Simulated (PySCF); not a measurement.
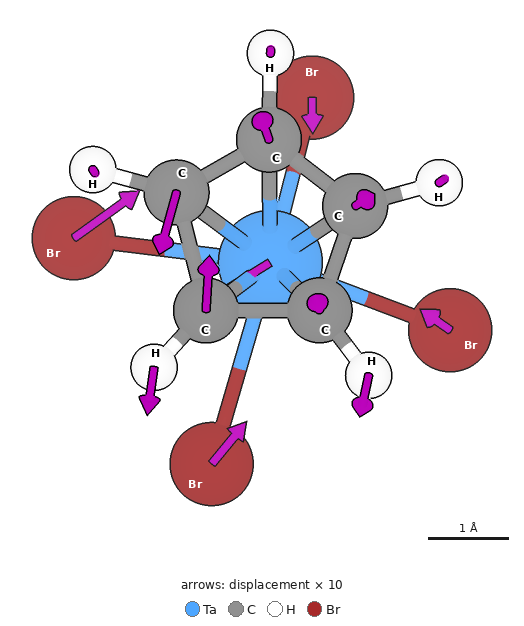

A relaxation of C5H5Br4Ta. The starting structure is drawn; purple arrows show the displacements, 10 times their true length. The two geometries are superimposed by the best rigid fit.

The picture is a ball-and-stick view, seen face on.

The start comes from GFN1-xTB. Its atoms were then displaced at random by about 0.03 Å.

The calculation used PBE0-D3(BJ)/def2-SVP geometry optimisation, gas phase in PySCF 2.14.0, density-fitted response routines. 

Describe the change and its energy.

Answer. A C atom moves most after the best rigid fit: 0.11 Å. By element the largest moves are C 0.11 Å, Br 0.11 Å, H 0.10 Å, Ta 0.09 Å. Among the contacts that change: Br–Ta 2.670 → 2.522 Å, C–C 1.556 → 1.417 Å, C–Ta 2.325 → 2.434 Å, C–Ta 2.313 → 2.419 Å. Bond angles that change, for instance: Ta–C–H 129.0° → 119.0°, Ta–C–H 127.3° → 117.8°, C–C–H 135.2° → 126.0°. After 9 geometry steps the energy has fallen by 102.9 kJ/mol.

The PBE0-D3(BJ)/def2-SVP geometry optimisation behind this (15 atoms in its input) needed 3.9 min of wall time on 2 threads of AMD EPYC 9R45, with a peak memory of 2.4 GiB. The host was shared with other jobs.
